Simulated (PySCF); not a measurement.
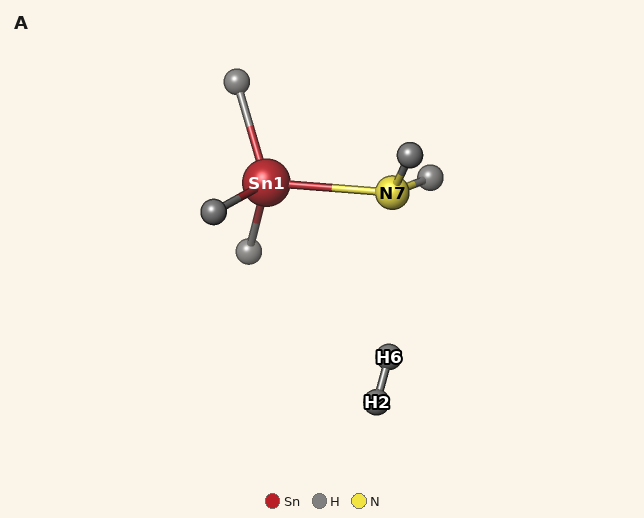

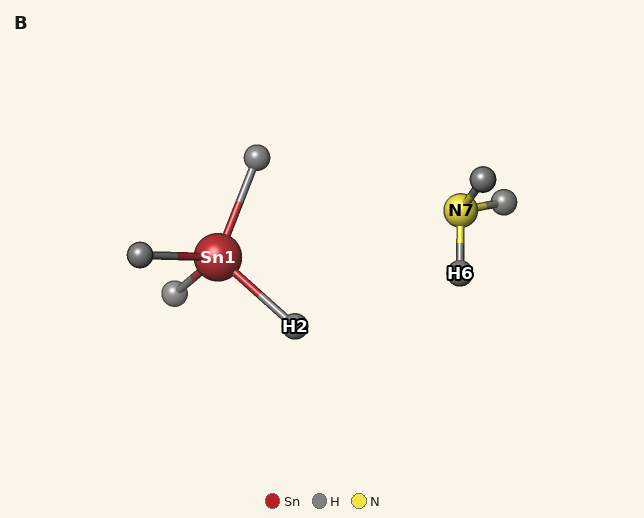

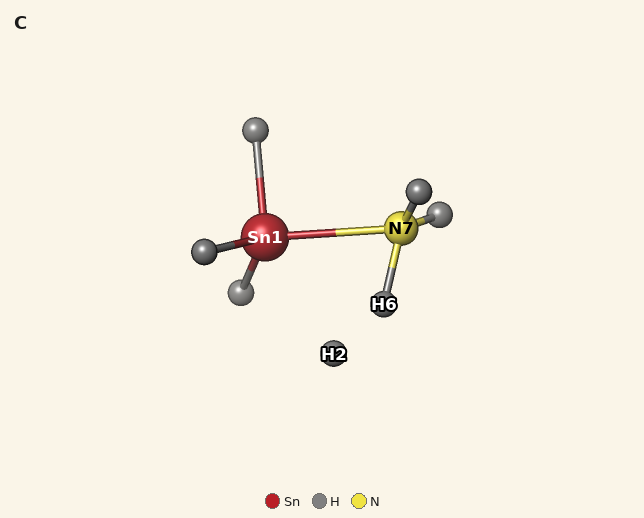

Three stationary points along one reaction path, in mixed order. Sticks follow a distance rule, so a partial bond may show as a full stick or not at all. Charge 0, singlet. Geometries: PBE0-D4/def2-TZVP; all other levels are single points on them, and energies count from the start as drawn. Program: PySCF 2.14.0, core potentials on Sn. In CBS estimates cores are frozen, and CCSD(T) − MP2 is taken in the smaller basis.

**Which panel shows the transition state?**

C.

**Which bonds form and which break from B to A?**

Formed: Sn1–N7, H2–H6; broken: Sn1–H2, H6–N7. At the saddle point Sn1···N7 is 2.18 Å, H2···H6 is 1.10 Å, Sn1···H2 is 2.22 Å, H6···N7 is 1.24 Å.

Give the electronic barrier and the reaction energy from B to A in kJ/mol (no zero-point energy) with CCSD(T)/CBS (MP2 limit from def2-TZVPP and def2-QZVPP plus CCSD(T) − MP2); RHF-CCSD(T) (frozen core)/def2-SVP; BHLYP-D4/def2-TZVPP; PBE0-D4/def2-SVP; B3LYP-D4/def2-TZVPP; ωB97M-V/def2-TZVPP; SPW92 (LDA)/def2-TZVPP.

| level | barrier | reaction energy |
| --- | --- | --- |
| CCSD(T)/CBS (MP2 limit from def2-TZVPP and def2-QZVPP plus CCSD(T) − MP2) | 183.2 | +28.0 |
| RHF-CCSD(T) (frozen core)/def2-SVP | 194.5 | +44.1 |
| BHLYP-D4/def2-TZVPP | 196.7 | +38.3 |
| PBE0-D4/def2-SVP | 166.3 | +45.0 |
| B3LYP-D4/def2-TZVPP | 178.6 | +33.5 |
| ωB97M-V/def2-TZVPP | 186.3 | +35.8 |
| SPW92 (LDA)/def2-TZVPP | 131.0 | +38.9 |

Cost: 18 of the runs behind this (PySCF; inputs of 9 atoms) took 3.2 s to 2.8 min of wall time each (median 8.8 s), on 4 threads of Arm Neoverse V1. Of these: PBE0-D4/def2-SVP (3 runs), 3.2 to 3.5 s each; B3LYP-D4/def2-TZVPP (3 runs), 8 to 9.5 s each; BHLYP-D4/def2-TZVPP (3 runs), 8.1 to 8.8 s each; CCSD(T)/def2-SVP (3 runs), 11 to 12 s each; wB97M-V/def2-TZVPP (3 runs), 2.4 to 2.8 min each. This isn't a like-for-like benchmark. The hosts were shared with other jobs, which can slow a run.
